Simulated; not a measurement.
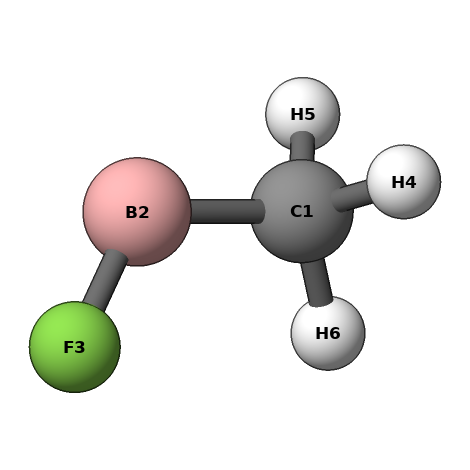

The questions are on Mulliken charges. The species is neutral and a spin doublet. Computed geometry: PBE0-D4/def2-TZVP optimisation. No frequency run is at hand to confirm it as a minimum. Method: UKS PBE0-D4/def2-TZVP.

Q: Which atom carries the highest charge (most positive or least negative)?

A: B2, H4, H5 (0.15 e).

Q: And the lowest?

A: C1 (−0.40 e).

List the Mulliken charges.

```json
{"atom": "C1", "value (e)": "−0.40"}
{"atom": "B2", "value (e)": "0.15"}
{"atom": "F3", "value (e)": "−0.20"}
{"atom": "H4", "value (e)": "0.15"}
{"atom": "H5", "value (e)": "0.15"}
{"atom": "H6", "value (e)": "0.14"}
```

Mulliken values depend strongly on the basis set and can even reverse the polarity of a bond.

Timing: the PBE0-D4/def2-TZVP run behind this (6 atoms in its input) took 33 s on 2 threads of Arm Neoverse V1. The host was shared, so the time is rough. The program was a development build.
